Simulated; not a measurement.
# Al4As3N: the cell at several levels of theory, part 2 of 2

The system is an ordered 8-atom cell of Al4As3N on the wurtzite lattice (Cm), a generated structure that needn't be the ground state.

Plane waves. The steps go on from the part before.

### Step 3. Relaxing with r2SCAN

The cell of step 2 is the starting point.

input.yaml reads:

```yaml
crystal:
  lattice:
    - [7.0095233522, -1.9193248363, 0.0163210158]
    - [7.0095233522, 1.9193248363, 0.0163210158]
    - [-3.0638205675, 0.0, 5.8116234957]
  atoms:
    - { symbol: "N", position: [0.0021205108, 0.0021205108, 0.6622994031] }
    - { symbol: As, position: [0.738502781, 0.738502781, 0.0590817657] }
    - { symbol: Al, position: [0.1596574253, 0.1596574253, 0.8146045412] }
    - { symbol: Al, position: [0.9408206858, 0.9408206858, 0.3269786732] }
    - { symbol: As, position: [0.494411159, 0.494411159, 0.1753701681] }
    - { symbol: As, position: [0.2644145591, 0.2644145591, 0.5942919622] }
    - { symbol: Al, position: [0.6874942458, 0.6874942458, 0.3581423861] }
    - { symbol: Al, position: [0.4625786331, 0.4625786331, 0.7592311003] }
kpoints:
  mp_grid: { grid: [6, 6, 4] }
hamiltonian:
  xc: r2scan
scf:
  occupations: { method: fermi_dirac, width: 0.02 }
relax:
  f_tol: 0.005
  cell: {}
output:
  write_density: true
  write_potential: true
  elf: true
  volumetric_format: npy
```

Launch:

```bash
dft run input.yaml --threads 4 --pin off --max-ram 6451MiB --backend cpu --events-out ev --progress --plain --runs-dir out
```

The program printed:

```text
Warning: RAYON_NUM_THREADS=4 ignored (pool sized by the plan → 4); use --threads N
[... 2 set-up lines as earlier in the session ...]
Pseudopotential: N, paw, valence charge 5, recommended cutoff 500 eV (meta_gga), N.paw
Pseudopotential: As, paw, valence charge 15, recommended cutoff 500 eV (meta_gga), As.paw
Pseudopotential: Al, paw, valence charge 3, recommended cutoff 500 eV (meta_gga), Al.paw
Functional definition: r2SCAN
  parameter k0 = 0.174
  parameter k1 = 0.065
  parameter a1 = 4.9479
  exchange = r2scan_x(k0 = k0, k1 = k1, a1 = a1)
  correlation = r2scan_c
Crystal: 8 atoms, lattice volume = 156.566 Å³
Basis set: ecut = 500 eV, 3975 PW (Γ), exchange–correlation on 216×216×192 points (64 copies of the dense FFT grid, shifted against one another)
Bands: 39, of which v1, the nominal top of the filled ones, is band 31 counted from 1 (30 counted from 0)
[... 1 set-up line as earlier in the session ...]
Space group: Cm (ITA 8), of the structure as read, at distance tolerance 5.4e-5 Å
k-points: 47 of 144 (time reversal used)
[... 4 set-up lines as earlier in the session ...]
PAW frozen core: N, regenerated for the run's functional (the file was generated under x = pbe(κ = 0.804, μ = 0.2195149727645171), c = pbe(β = 0.06672455060314922))
PAW frozen core: As, regenerated for the run's functional (the file was generated under x = pbe(κ = 0.804, μ = 0.2195149727645171), c = pbe(β = 0.06672455060314922))
PAW frozen core: Al, regenerated for the run's functional (the file was generated under x = pbe(κ = 0.804, μ = 0.2195149727645171), c = pbe(β = 0.06672455060314922))
PAW one-centre angular grid: N, 302 points (default); XC on 160 Gauss nodes
PAW one-centre angular grid: As, 590 points (default); XC on 160 Gauss nodes
PAW one-centre angular grid: Al, 302 points (default); XC on 160 Gauss nodes
[... 2 set-up lines as earlier in the session ...]
Functional: x = r2scan, c = r2scan; τ floored in thin density (d = 2e-4 eV/Å³)
SCF iter   1: F=—  HF=-17144.769503 eV  |F-HF|=—  |Δ(HF+E_count)|=         —  Δρ=5.33e-3  dr2=9.71e-2  dr2_τ=1.01e-1  ethr=1.77e-3  ⟨swp⟩=7.3  Hψ=8375  notcnv=0  defer=2
preconditioner: auto → Resta (q_TF=auto, 2.338 Å⁻¹)  ε∞=4.0  [insulator: Δε(μ)=0.150 eV  Ē_g=9.627 eV  σ=0.020 eV  W_gap=0.95  n_scr=38 (ndim 8)  ℏωp=16.8 eV  f_vac=0.005  D(μ)=0.03/eV (n_scr^D=0)  ε∞_Penn≈4.0]
SCF iter   2: F=—  HF=-17144.874811 eV  |F-HF|=—  |Δ(HF+E_count)|=   1.05e-1  Δρ=3.32e-3  dr2=2.87e-2  dr2_τ=2.69e-4  ethr=1.57e-4  ⟨swp⟩=3.0  Hψ=3962  notcnv=0  defer=115
SCF iter   3: F=—  HF=-17144.870490 eV  |F-HF|=—  |Δ(HF+E_count)|=   4.32e-3  Δρ=1.49e-3  dr2=4.37e-3  dr2_τ=2.79e-4  ethr=4.63e-5  ⟨swp⟩=2.6  Hψ=2794  notcnv=0  defer=115
SCF iter   4: F=—  HF=-17144.869935 eV  |F-HF|=—  |Δ(HF+E_count)|=   5.55e-4  Δρ=4.69e-4  dr2=3.29e-4  dr2_τ=5.61e-5  ethr=7.04e-6  ⟨swp⟩=2.0  Hψ=2724  notcnv=0  defer=115
SCF iter   5: F=—  HF=-17144.869970 eV  |F-HF|=—  |Δ(HF+E_count)|=   3.50e-5  Δρ=2.20e-4  dr2=7.55e-5  dr2_τ=7.03e-6  ethr=5.31e-7  ⟨swp⟩=2.0  Hψ=2369  notcnv=0  defer=115
SCF iter   6: F=—  HF=-17144.870016 eV  |F-HF|=—  |Δ(HF+E_count)|=   4.61e-5  Δρ=5.39e-5  dr2=6.16e-6  dr2_τ=1.71e-7  ethr=1.22e-7  ⟨swp⟩=2.0  Hψ=2379  notcnv=0  defer=115
SCF iter   7: F=—  HF=-17144.870018 eV  |F-HF|=—  |Δ(HF+E_count)|=   2.34e-6  Δρ=8.50e-6  dr2=1.60e-7  dr2_τ=1.97e-9  ethr=9.93e-9  ⟨swp⟩=2.0  Hψ=2472  notcnv=0  defer=115
SCF iter   8: F=-17144.870018 eV  HF=-17144.870018 eV  |F-HF|=1.79e-8  |Δ(HF+E_count)|=   1.09e-7  Δρ=1.98e-6  dr2=1.01e-8  dr2_τ=1.50e-10  ethr=1.61e-10  ⟨swp⟩=8.0  Hψ=10064  notcnv=0
SCF 1 converged in 8 iterations: F = -17144.870018 eV  dr2 = 1.01e-8
relax step   1: F+E_penalty+E_count = -17144.87001803 eV  Δ(F+E_penalty+E_count) = +0.000e0 eV  max|allowed force component| = 1.994e-1 eV/Å  Δτ_max = 0.0000 Å  P = -2.259 GPa  Ω = 156.566 Å³  (8 SCF iters, dr2 threshold 1.00e-7 eV, accepted)
Crystal: 8 atoms, lattice volume = 153.065 Å³
Basis set: ecut = 500 eV, 3895 PW (Γ), exchange–correlation on 216×216×192 points (64 copies of the dense FFT grid, shifted against one another)
[... 2 set-up lines as earlier in the session ...]
iter 1 solved again at ethr=8.90e-6 eV; its pass at ethr=3.10e-3 eV (dr2=5.52e-3 eV) is discarded
SCF iter   1: F=—  HF=-17144.894984 eV  |F-HF|=—  |Δ(HF+E_count)|=         —  Δρ=1.51e-3  dr2=5.47e-3  dr2_τ=3.27e-3  ethr=8.90e-6  ⟨swp⟩=2.9  Hψ=9199  notcnv=0
preconditioner: auto → Resta (q_TF=auto, 2.347 Å⁻¹)  ε∞=4.1  [insulator: Δε(μ)=0.166 eV  Ē_g=9.710 eV  σ=0.020 eV  W_gap=0.97  n_scr=38 (ndim 8)  ℏωp=17.0 eV  f_vac=0.004  D(μ)=0.02/eV (n_scr^D=0)  ε∞_Penn≈4.1]
SCF iter   2: F=—  HF=-17144.901021 eV  |F-HF|=—  |Δ(HF+E_count)|=   6.04e-3  Δρ=9.71e-4  dr2=2.14e-3  dr2_τ=2.67e-5  ethr=8.82e-6  ⟨swp⟩=2.1  Hψ=2968  notcnv=0
SCF iter   3: F=—  HF=-17144.901004 eV  |F-HF|=—  |Δ(HF+E_count)|=   1.68e-5  Δρ=3.13e-4  dr2=1.81e-4  dr2_τ=3.09e-5  ethr=3.46e-6  ⟨swp⟩=2.1  Hψ=2874  notcnv=0
SCF iter   4: F=—  HF=-17144.900991 eV  |F-HF|=—  |Δ(HF+E_count)|=   1.34e-5  Δρ=1.09e-4  dr2=1.99e-5  dr2_τ=9.41e-7  ethr=2.92e-7  ⟨swp⟩=2.0  Hψ=3289  notcnv=0
SCF iter   5: F=—  HF=-17144.900994 eV  |F-HF|=—  |Δ(HF+E_count)|=   2.64e-6  Δρ=4.89e-5  dr2=5.16e-6  dr2_τ=4.40e-7  ethr=3.21e-8  ⟨swp⟩=2.0  Hψ=2585  notcnv=0
SCF iter   6: F=-17144.900993 eV  HF=-17144.900993 eV  |F-HF|=2.69e-7  |Δ(HF+E_count)|=   3.23e-7  Δρ=1.62e-5  dr2=7.73e-7  dr2_τ=2.80e-8  ethr=1.29e-9  ⟨swp⟩=7.1  Hψ=11148  notcnv=0
SCF 2 converged in 6 iterations: F = -17144.900993 eV  dr2 = 7.73e-7
relax step   2: F+E_penalty+E_count = -17144.90099299 eV  Δ(F+E_penalty+E_count) = -3.097e-2 eV  max|allowed force component| = 4.774e-2 eV/Å  Δτ_max = 0.0210 Å  P = -0.158 GPa  Ω = 153.065 Å³  energy of the carried Pulay correction = +3.059e-4 eV  (6 SCF iters, dr2 threshold 8.00e-7 eV, accepted)
Crystal: 8 atoms, lattice volume = 152.801 Å³
Basis set: ecut = 500 eV, 3887 PW (Γ), exchange–correlation on 216×216×192 points (64 copies of the dense FFT grid, shifted against one another)
iter 1 solved again at ethr=4.06e-7 eV; its pass at ethr=3.10e-3 eV (dr2=2.52e-4 eV) is discarded
SCF iter   1: F=—  HF=-17144.901446 eV  |F-HF|=—  |Δ(HF+E_count)|=         —  Δρ=3.59e-4  dr2=2.56e-4  dr2_τ=2.57e-4  ethr=4.06e-7  ⟨swp⟩=2.0  Hψ=8145  notcnv=0
preconditioner: auto → Resta (q_TF=auto, 2.347 Å⁻¹)  ε∞=4.1  [insulator: Δε(μ)=0.139 eV  Ē_g=9.708 eV  σ=0.020 eV  W_gap=0.94  n_scr=38 (ndim 8)  ℏωp=17.0 eV  f_vac=0.005  D(μ)=0.04/eV (n_scr^D=0)  ε∞_Penn≈4.1]
SCF iter   2: F=—  HF=-17144.901480 eV  |F-HF|=—  |Δ(HF+E_count)|=   3.43e-5  Δρ=1.99e-4  dr2=8.03e-5  dr2_τ=1.44e-6  ethr=4.06e-7  ⟨swp⟩=2.0  Hψ=2573  notcnv=0
SCF iter   3: F=—  HF=-17144.901513 eV  |F-HF|=—  |Δ(HF+E_count)|=   3.23e-5  Δρ=8.54e-5  dr2=1.16e-5  dr2_τ=1.97e-6  ethr=1.30e-7  ⟨swp⟩=2.0  Hψ=2279  notcnv=0
SCF iter   4: F=—  HF=-17144.901512 eV  |F-HF|=—  |Δ(HF+E_count)|=   8.66e-7  Δρ=2.13e-5  dr2=7.01e-7  dr2_τ=6.45e-8  ethr=1.87e-8  ⟨swp⟩=2.0  Hψ=2486  notcnv=0
SCF iter   5: F=-17144.901512 eV  HF=-17144.901512 eV  |F-HF|=1.03e-8  |Δ(HF+E_count)|=   1.91e-7  Δρ=6.71e-6  dr2=7.84e-8  dr2_τ=4.13e-9  ethr=2.30e-10  ⟨swp⟩=8.1  Hψ=10570  notcnv=0
SCF 3 converged in 5 iterations: F = -17144.901512 eV  dr2 = 7.84e-8
relax step   3: F+E_penalty+E_count = -17144.90151213 eV  Δ(F+E_penalty+E_count) = -5.191e-4 eV  max|allowed force component| = 1.978e-2 eV/Å  Δτ_max = 0.0059 Å  P = +0.004 GPa  Ω = 152.801 Å³  energy of the carried Pulay correction = +3.293e-4 eV  (5 SCF iters, dr2 threshold 1.42e-7 eV, accepted)
Crystal: 8 atoms, lattice volume = 152.804 Å³
iter 1 solved again at ethr=2.09e-8 eV; its pass at ethr=3.10e-3 eV (dr2=1.30e-5 eV) is discarded
SCF iter   1: F=—  HF=-17144.901544 eV  |F-HF|=—  |Δ(HF+E_count)|=         —  Δρ=9.48e-5  dr2=1.32e-5  dr2_τ=2.34e-5  ethr=2.09e-8  ⟨swp⟩=3.4  Hψ=9399  notcnv=0
preconditioner: auto → Resta (q_TF=auto, 2.347 Å⁻¹)  ε∞=4.1  [insulator: Δε(μ)=0.138 eV  Ē_g=9.707 eV  σ=0.020 eV  W_gap=0.94  n_scr=38 (ndim 8)  ℏωp=17.0 eV  f_vac=0.005  D(μ)=0.04/eV (n_scr^D=0)  ε∞_Penn≈4.1]
SCF iter   2: F=—  HF=-17144.901546 eV  |F-HF|=—  |Δ(HF+E_count)|=   1.88e-6  Δρ=5.71e-5  dr2=5.19e-6  dr2_τ=5.58e-8  ethr=2.09e-8  ⟨swp⟩=2.1  Hψ=2443  notcnv=0
SCF iter   3: F=—  HF=-17144.901546 eV  |F-HF|=—  |Δ(HF+E_count)|=   5.62e-7  Δρ=2.26e-5  dr2=8.30e-7  dr2_τ=1.41e-7  ethr=8.37e-9  ⟨swp⟩=2.0  Hψ=2361  notcnv=0
SCF iter   4: F=—  HF=-17144.901546 eV  |F-HF|=—  |Δ(HF+E_count)|=   8.74e-8  Δρ=5.77e-6  dr2=3.80e-8  dr2_τ=1.81e-9  ethr=1.34e-9  ⟨swp⟩=2.0  Hψ=2464  notcnv=0
SCF iter   5: F=-17144.901546 eV  HF=-17144.901546 eV  |F-HF|=2.39e-9  |Δ(HF+E_count)|=   3.07e-8  Δρ=1.65e-6  dr2=4.77e-9  dr2_τ=2.16e-10  ethr=3.95e-11  ⟨swp⟩=7.1  Hψ=9155  notcnv=0
SCF 4 converged in 5 iterations: F = -17144.901546 eV  dr2 = 4.77e-9
relax step   4: F+E_penalty+E_count = -17144.90154622 eV  Δ(F+E_penalty+E_count) = -3.409e-5 eV  max|allowed force component| = 8.756e-3 eV/Å  Δτ_max = 0.0018 Å  P = +0.006 GPa  Ω = 152.804 Å³  energy of the carried Pulay correction = +3.290e-4 eV  (5 SCF iters, dr2 threshold 2.45e-8 eV, accepted)
Crystal: 8 atoms, lattice volume = 152.822 Å³
iter 1 solved again at ethr=2.24e-9 eV; its pass at ethr=3.10e-3 eV (dr2=1.39e-6 eV) is discarded
SCF iter   1: F=—  HF=-17144.901553 eV  |F-HF|=—  |Δ(HF+E_count)|=         —  Δρ=3.37e-5  dr2=1.53e-6  dr2_τ=2.38e-6  ethr=2.24e-9  ⟨swp⟩=2.4  Hψ=8650  notcnv=0
preconditioner: auto → Resta (q_TF=auto, 2.347 Å⁻¹)  ε∞=4.1  [insulator: Δε(μ)=0.136 eV  Ē_g=9.706 eV  σ=0.020 eV  W_gap=0.94  n_scr=38 (ndim 8)  ℏωp=17.0 eV  f_vac=0.005  D(μ)=0.05/eV (n_scr^D=0)  ε∞_Penn≈4.1]
SCF iter   2: F=—  HF=-17144.901554 eV  |F-HF|=—  |Δ(HF+E_count)|=   5.67e-7  Δρ=2.14e-5  dr2=6.53e-7  dr2_τ=5.23e-9  ethr=2.24e-9  ⟨swp⟩=2.0  Hψ=2453  notcnv=0
SCF iter   3: F=—  HF=-17144.901554 eV  |F-HF|=—  |Δ(HF+E_count)|=   1.19e-7  Δρ=3.91e-6  dr2=2.18e-8  dr2_τ=1.87e-9  ethr=1.05e-9  ⟨swp⟩=2.0  Hψ=2584  notcnv=0
SCF iter   4: F=-17144.901554 eV  HF=-17144.901554 eV  |F-HF|=8.84e-10  |Δ(HF+E_count)|=   2.54e-9  Δρ=1.86e-6  dr2=4.64e-9  dr2_τ=6.90e-10  ethr=7.73e-12  ⟨swp⟩=7.0  Hψ=9137  notcnv=0
SCF 5 converged in 4 iterations: F = -17144.901554 eV  dr2 = 4.64e-9
relax step   5: F+E_penalty+E_count = -17144.90155380 eV  Δ(F+E_penalty+E_count) = -7.582e-6 eV  max|allowed force component| = 4.253e-3 eV/Å  Δτ_max = 0.0008 Å  P = +0.001 GPa  Ω = 152.822 Å³  energy of the carried Pulay correction = +3.274e-4 eV  (4 SCF iters, dr2 threshold 4.79e-9 eV, accepted)
Initial wavefunctions: pseudopotential atomic-orbital guess (no wavefunctions were taken with the density)
iter 1 solved again at ethr=6.09e-8 eV; its pass at ethr=3.10e-3 eV (dr2=3.77e-5 eV) is discarded
SCF iter   1: F=—  HF=-17144.901210 eV  |F-HF|=—  |Δ(HF+E_count)|=         —  Δρ=1.71e-5  dr2=4.51e-8  dr2_τ=1.33e-7  ethr=6.09e-8  ⟨swp⟩=3.3  Hψ=13026  notcnv=0
preconditioner: auto → Resta (q_TF=auto, 2.347 Å⁻¹)  ε∞=4.1  [insulator: Δε(μ)=0.136 eV  Ē_g=9.706 eV  σ=0.020 eV  W_gap=0.93  n_scr=38 (ndim 8)  ℏωp=17.0 eV  f_vac=0.005  D(μ)=0.05/eV (n_scr^D=0)  ε∞_Penn≈4.1]
SCF iter   2: F=—  HF=-17144.901223 eV  |F-HF|=—  |Δ(HF+E_count)|=   1.28e-5  Δρ=8.95e-6  dr2=1.30e-8  dr2_τ=1.08e-8  ethr=7.28e-11  ⟨swp⟩=2.0  Hψ=3293  notcnv=0
SCF iter   3: F=—  HF=-17144.901223 eV  |F-HF|=—  |Δ(HF+E_count)|=   6.85e-8  Δρ=1.99e-6  dr2=1.24e-9  dr2_τ=8.22e-10  ethr=2.09e-11  ⟨swp⟩=2.0  Hψ=2585  notcnv=0
SCF iter   4: F=—  HF=-17144.901223 eV  |F-HF|=—  |Δ(HF+E_count)|=   3.56e-9  Δρ=2.72e-7  dr2=1.03e-10  dr2_τ=1.48e-11  ethr=2.01e-12  ⟨swp⟩=2.0  Hψ=2820  notcnv=0
SCF iter   5: F=-17144.901223 eV  HF=-17144.901223 eV  |F-HF|=7.28e-12  |Δ(HF+E_count)|=  5.82e-11  Δρ=1.31e-7  dr2=1.64e-11  dr2_τ=1.28e-12  ethr=1.00e-12  ⟨swp⟩=5.7  Hψ=7315  notcnv=0
SCF 6 converged in 5 iterations: F = -17144.901223 eV  dr2 = 1.64e-11
relax step   6: F+E_penalty+E_count = -17144.90122293 eV  Δ(F+E_penalty+E_count) = +3.309e-4 eV  max|allowed force component| = 4.182e-3 eV/Å  Δτ_max = 0.0000 Å  P = +0.002 GPa  Ω = 152.822 Å³  stress off target by 9.23e-3 GPa  SCF on the basis re-selected at this cell (its energy is not comparable with the rows above)  (5 SCF iters)
basis re-selected at this cell: Δ(F+E_penalty+E_count) = +3.309e-4 eV, ΔP = +0.000 GPa vs the last step (what re-selecting the basis moved, of the pressure what is left beyond the Pulay correction that the steps carried, after the strain that the cell walked since its last selection, with what the two solves' SCF thresholds leave and, on support functions, any second-order correction that the steps lacked; it is no measure of the basis error at this ecutwfc). This SCF's stress stands 9.23e-3 GPa from its target on what of the cell is left free (relax.cell.stress_tol is 5.00e-2 GPa) and its largest allowed force component is 4.18e-3 eV/Å (relax.f_tol is 5.00e-3 eV/Å): within both
SCF converged after 5 iterations
Free energy (F): -17144.901223 eV
Harris-Foulkes:  -17144.901223 eV  (|F-HF|=7.28e-12)
Internal energy: -17144.901137 eV  (E = F + TS)
E sigma→0 (E₀):  -17144.901180 eV
Entropy (-TS):   -0.000086 eV (-0.011 meV/atom)
Fermi energy:    7.411870 eV
--- Per-component energies (eV) ---
  E_band       = -788.057616
  E_kinetic    = 537.959549
  E_local      = -6578.798886  (includes V_loc(G=0)·N_el)
  E_nonlocal   = -1927.725851
  E_hartree    = 3498.358821
  E_xc         = -432.252137
  E_vxc        = -466.107481  (∫ρ·V_xc dr)
  E_paw        = -7564.417199  (= ΣΔE_a)
  E_vpaw       = 626.756049  (= ΣTr[D̂ρ^β])
  E_aug_tail   = -0.000003  (compensation charges beyond the density's cutoff)
  E_vtau       = 23.141289  (kinetic-family band-sum trace: ∫τ·v_τ [+ j·A + Jᵃ·Aᵃ] dr)
  E_ewald      = -4673.383211
  E_core_change = -4.642220  (= ΣΔE_core)
  E_smearing   = -0.000086  (= −TS)
  E_closure    = 0.000000  (closes the sum)
  Σ components = -17144.901223   (vs F -17144.901223, Δ=0.00e0)
--- Forces (eV/Å), atoms counted from 1 ---
  atom   1  N      0.00417369     0.00000000     0.00094349
  atom   2  As    -0.00028716     0.00000000    -0.00029623
  atom   3  Al    -0.00263378     0.00000000    -0.00073503
  atom   4  Al    -0.00061039     0.00000000     0.00037266
  atom   5  As     0.00046516     0.00000000    -0.00132685
  atom   6  As     0.00143853     0.00000000    -0.00021698
  atom   7  Al     0.00055860     0.00000000     0.00067020
  atom   8  Al    -0.00316781     0.00000000     0.00052235
  max |Σ_I F_I| component: 6.64e-5 eV/Å
--- Stress (GPa, compression-positive) ---
       -0.003040       0.000000      -0.002051
        0.000000       0.009233       0.000000
       -0.002024       0.000000      -0.001106
  P = ⅓ Tr σ = 0.0017 GPa (0.017 kbar)
--- Band table (eV; the first three rows and the last of 47) ---
  k-point 0: bands = ["-28.0335", "-28.0239", "-28.0185", "-28.0015", "-27.9885", "-27.8904", "-27.8839", "-27.8720", "-27.8542", "-27.8390", "-27.8345", "-27.8165", "-27.8158", "-27.7960", "-27.7862", "-8.7111", "-5.3069", "-3.9137", "-3.6233", "0.3891", "0.7657", "1.3764", "3.1322", "3.9485", "4.5884", "5.2309", "5.5684", "6.2061", "6.8309", "7.2450", "7.3431", "7.4788", "9.9770", "10.1546", "10.7475", "11.1340", "11.4208", "12.1496", "12.4060"]
  k-point 1: bands = ["-28.0335", "-28.0239", "-28.0185", "-28.0015", "-27.9885", "-27.8904", "-27.8839", "-27.8720", "-27.8542", "-27.8390", "-27.8345", "-27.8165", "-27.8158", "-27.7960", "-27.7862", "-8.6945", "-5.2114", "-4.0828", "-3.8318", "0.7344", "1.1113", "2.0527", "3.1389", "3.2865", "4.3528", "4.9879", "5.6883", "5.9496", "6.1555", "6.6889", "7.0367", "8.0627", "10.0725", "10.5925", "11.0734", "11.5475", "11.9785", "12.3454", "12.5710"]
  k-point 2: bands = ["-28.0335", "-28.0239", "-28.0185", "-28.0015", "-27.9885", "-27.8904", "-27.8838", "-27.8720", "-27.8542", "-27.8389", "-27.8345", "-27.8165", "-27.8158", "-27.7960", "-27.7862", "-8.6777", "-5.0436", "-4.4149", "-3.9184", "1.1918", "1.7630", "2.2602", "3.1463", "3.5257", "3.6471", "4.4558", "4.9105", "5.7494", "6.3115", "6.5216", "6.6827", "8.7549", "10.3500", "10.4832", "11.1633", "11.4290", "11.8941", "12.2758", "13.1390"]
  k-point 46: bands = ["-28.0335", "-28.0239", "-28.0185", "-28.0015", "-27.9885", "-27.8904", "-27.8838", "-27.8720", "-27.8542", "-27.8389", "-27.8345", "-27.8165", "-27.8158", "-27.7960", "-27.7862", "-8.6791", "-4.9855", "-4.4585", "-3.9507", "1.2031", "1.6390", "2.7425", "3.0871", "3.1487", "3.9037", "4.3063", "4.7945", "5.7272", "6.2569", "6.6326", "6.7750", "8.7943", "10.3712", "10.5644", "10.8162", "11.3657", "12.1476", "12.4592", "12.7157"]
--- Relaxed structure (5 steps of the walk, 5 accepted, 1 SCFs on fresh bases) ---
  F+E_penalty+E_count = -17144.90122293 eV   max|allowed force component| = 4.182e-3 eV/Å   (the final SCF, on the basis selected at the relaxed cell)
  cell:  # Å, volume = 152.8222 Å³
    - [6.963906530008556, -1.9002402678213517, 0.012626560134037668]
    - [6.963906530008556, 1.9002402678213517, 0.012626560134037661]
    - [-3.0468449111060956, -9.527286706982098e-18, 5.768716410836583]
  atoms:
    - { symbol: N, position: [0.0021092934551101283, 0.0021092934551101283, 0.6619147365916915] }
    - { symbol: As, position: [0.7393578705960803, 0.7393578705960803, 0.06046262711276335] }
    - { symbol: Al, position: [0.16006271206320163, 0.16006271206320163, 0.8158284366190167] }
    - { symbol: Al, position: [0.9409897739381285, 0.9409897739381285, 0.3255380870599902] }
    - { symbol: As, position: [0.49521861398890166, 0.49521861398890166, 0.17543544017109328] }
    - { symbol: As, position: [0.26348291358133835, 0.26348291358133835, 0.5942422545604139] }
    - { symbol: Al, position: [0.6878598227049121, 0.6878598227049121, 0.35735519587989545] }
    - { symbol: Al, position: [0.46091899957232735, 0.46091899957232735, 0.7592232219051362] }
```

Run time: 72 s. Hardware: 4 threads of Arm Neoverse V2, shared host; peak memory 1.1 GiB.

Step by step:

| step | energy change (meV/atom) | largest force (eV/Å) | pressure (GPa) | volume (Å³/atom) |
| --- | --- | --- | --- | --- |
| 1 | 0.0 | 0.1994 | -2.26 | 19.571 |
| 2 | -3.9 | 0.0477 | -0.16 | 19.133 |
| 3 | -3.9 | 0.0198 | 0.00 | 19.100 |
| 4 | -3.9 | 0.0088 | 0.01 | 19.100 |
| 5 | -3.9 | 0.0043 | 0.00 | 19.103 |
| 6 | -3.9 | 0.0042 | 0.00 | 19.103 |

The table lists every geometry solved, with passes on a fresh basis, whose energies don't compare exactly with the rows above.

|  | before | after | change |
| --- | --- | --- | --- |
| a (Å) | 14.019 | 13.928 | -0.65 % |
| b (Å) | 3.839 | 3.800 | -0.99 % |
| c (Å) | 6.570 | 6.524 | -0.70 % |
| β (°) | 117.664 | 117.738 | +0.06 % |
| volume (Å³/atom) | 19.571 | 19.103 | -2.39 % |
| shortest distance (Å) | 1.956 | 1.947 | -0.46 % |
| space group | Cm | Cm | same |

Axes a, b and c in the maps are those of this run's conventional cell (a, b, c = 13.928, 3.800, 6.524 Å).

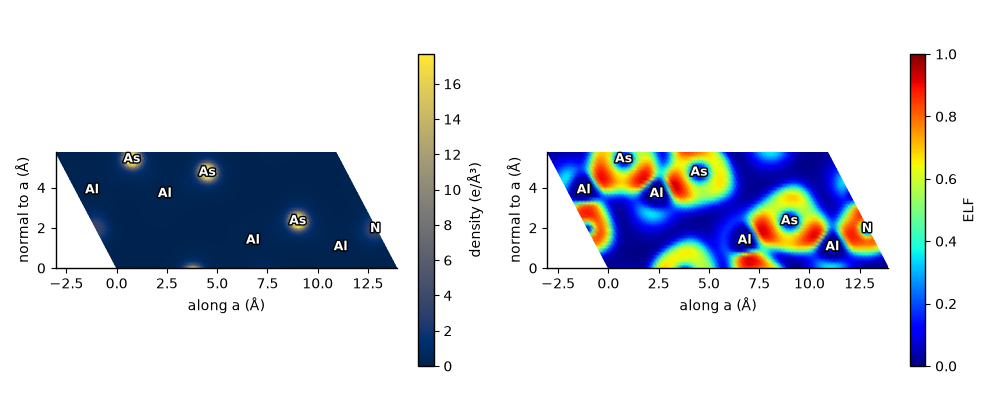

Density (left) and ELF (right) in a lattice plane of the grid's cell (edges 13.93 and 6.52 Å, at 0.000 of the third edge), which holds N and As and Al. Only atoms in the plane are labelled; the density scale stops at 17.69 e/Å³. Both are smooth fields of the valence electrons: close to the nuclei they are not physical.

Maxima of ELF outside the ion cores: 0.92 on the Al–As line, 0.9 Å from Al; 0.89 on the N–Al line, 0.8 Å from N.

### Step 4. The cells side by side

The summary covers parts 1 to 2.

| level | a (Å) | b (Å) | c (Å) | β (°) | volume (Å³/atom) | space group | SCF geometries |
| --- | --- | --- | --- | --- | --- | --- | --- |
| PBE | 14.019 | 3.839 | 6.570 | 117.664 | 19.571 | Cm | 12 |
| r2SCAN | 13.928 | 3.800 | 6.524 | 117.738 | 19.103 | Cm | 6 |

In words: The first relaxation changed the volume by +17.9 % from the start. The volume runs from r2SCAN (least) to PBE (most), a spread of 2.4 %, or 0.8 % in length if all axes shared it alike.
